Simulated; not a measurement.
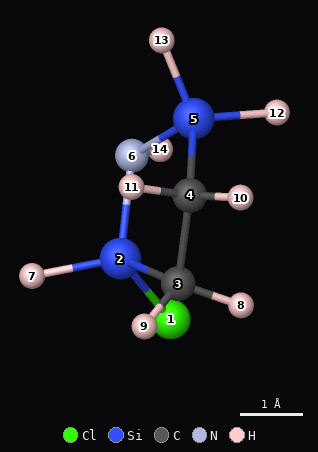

C2H8ClNSi2, before the relaxation. Style: ball-and-stick. Shown from a free direction.

The run prepares the start of a later molecular dynamics calculation, from a guessed geometry.

These are results of RKS PBE/STO-3G, not measurements.

Input
```yaml
crystal:
  periodic: [false, false, false]
  atoms:
    - { symbol: Cl, position_ang: [-0.4903, 3.0085, 0.0444] }
    - { symbol: Si, position_ang: [-0.6542, 1.1189, 0.68] }
    - { symbol: C, position_ang: [-1.1692, -0.0163, -0.7537] }
    - { symbol: C, position_ang: [-0.1896, -1.2607, -0.5934] }
    - { symbol: Si, position_ang: [1.3447, -0.6776, 0.1758] }
    - { symbol: "N", position_ang: [0.9008, 0.6466, 1.2147] }
    - { symbol: H, position_ang: [-1.5642, 1.0348, 1.8214] }
    - { symbol: H, position_ang: [-0.8835, 0.4914, -1.7032] }
    - { symbol: H, position_ang: [-2.1969, -0.2555, -0.6869] }
    - { symbol: H, position_ang: [-0.1046, -1.766, -1.5292] }
    - { symbol: H, position_ang: [-0.7562, -1.9895, 0.1052] }
    - { symbol: H, position_ang: [2.2553, -0.0886, -0.8179] }
    - { symbol: H, position_ang: [1.9706, -1.6875, 0.9741] }
    - { symbol: H, position_ang: [1.5242, 1.4123, 1.0977] }
basis:
  gaussian: { orbitals: STO-3G }
hamiltonian:
  xc: pbe
relax:
  f_tol: 0.02
  max_steps: 40
scf:
  lower_state_search: "off"
output:
  orbitals: {}
```

Launched with:
```bash
dft run input.yaml --threads 1 --pin off --max-ram 2048MiB --backend cpu --events-out ev --progress --plain --runs-dir out
```

> What does the optimiser find from here?

After 7 geometry steps the energy has fallen by 25.4 kcal/mol. The largest force component goes from 3.8 to 0.014 eV/Å. H14 moves most after the best rigid fit: 0.77 Å. Largest moves by element: H 0.77 Å, Cl 0.36 Å, Si 0.14 Å, N 0.12 Å, C 0.10 Å. Near-neighbour distances that change, for instance: Cl1–Si2 2.000 → 2.146 Å, C4–Si5 1.813 → 1.897 Å, C4–H11 1.158 → 1.106 Å, C3–H9 1.057 → 1.106 Å. Among the angles between lasting bonds that change: Si2–N6–H14 108.7° → 121.9°, Si5–N6–H14 110.8° → 121.8°, Si2–N6–Si5 104.8° → 115.3°. The run took 22 s on 1 thread of Arm Neoverse V2, with other jobs on the host, peak memory 0.14 GiB.

The structure at the end:

```xyz
14

Cl   -0.5843    3.1716   -0.2673
Si   -0.6852    1.2346    0.6505
C    -1.1980   -0.0425   -0.6577
C    -0.1860   -1.2499   -0.6472
Si    1.4633   -0.6888    0.1029
N     0.8554    0.6214    1.1010
H    -1.5857    1.4548    1.7818
H    -1.1791    0.4475   -1.6495
H    -2.2327   -0.3983   -0.4987
H    -0.0689   -1.6556   -1.6688
H    -0.6029   -2.0654   -0.0270
H     2.4221   -0.2544   -0.9145
H     2.1127   -1.7074    0.9234
H     1.4565    1.1031    1.8000
```

The end point in the same view:

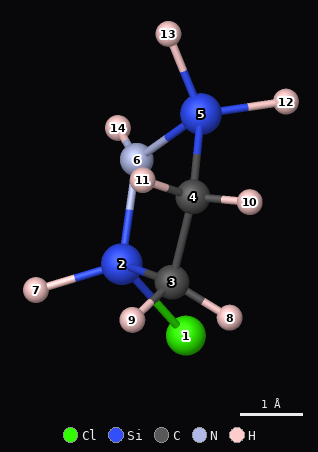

Limits of the set-up: STO-3G is a minimal basis, so the numbers are rough.
